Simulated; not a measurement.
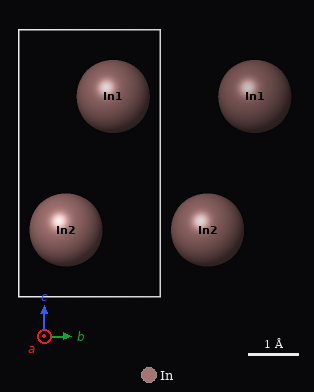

Solid In (built on the hcp type), before the relaxation. Style: spheres-only. Shown: the cell of the calculation, repeated 1 × 2 × 1 with one cell outlined, along the a axis.

Computed with DFT PBE, scalar-relativistic, plane waves, PAW.

Input file:
```yaml
crystal:
  lattice:
    - [3.3318057898, 0.0, 0.0]
    - [-1.6659028949, 2.8854284544, 0.0]
    - [0.0, 0.0, 5.4419494566]
  atoms:
    - { symbol: In, position: [0.3333333333, 0.6666666667, 0.75] }
    - { symbol: In, position: [0.6666666667, 0.3333333333, 0.25] }
basis:
  ecutwfc: 420
  ecutrho_ratio: 4
kpoints:
  mp_grid: { grid: [14, 14, 8] }
hamiltonian:
  xc: pbe
scf:
  occupations: { method: gaussian, width: 0.05 }
output:
  forces: true
  stress: true
  eigenvalues: true
relax:
  f_tol: 0.01
  max_steps: 60
  cell: { stress_tol: 0.04 }
```

### Where does the relaxation end?

Over 5 accepted moves (6 points after the start) the energy falls by 11.7 meV per atom. All forces vanish by symmetry, so only the cell relaxes. The pressure goes from 2.32 to 0.00 GPa. The SCF was repeated once at an unchanged geometry on a basis and grid sized afresh for the cell, which shifted the energy by 0.4 meV per atom at most. No atom moves by more than 0.005 Å relative to the cell. Cell: a = b 3.332 → 3.364 Å (+1.0 %), c 5.442 → 5.658 Å (+4.0 %). Volume +6.0 %. Near-neighbour distances that change, for instance: In1–In2 3.332 → 3.431 Å, In1–In1 3.332 → 3.364 Å. The space group stays P6_3/mmc (No. 194). The run took roughly 40 core-seconds on a shared host.

The structure at the end:

```
In
1.0
     3.36378    0.00000    0.00000
    -1.68189    2.91312    0.00000
     0.00000    0.00000    5.65794
In
2
Cartesian
  0.0000 1.9421 4.2435
  1.6819 0.9710 1.4145
```

The end point in the same view:

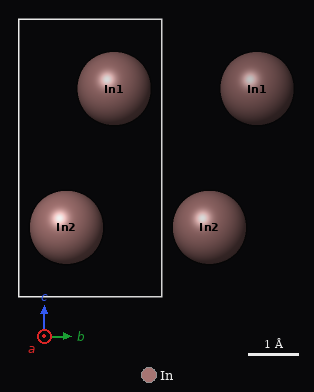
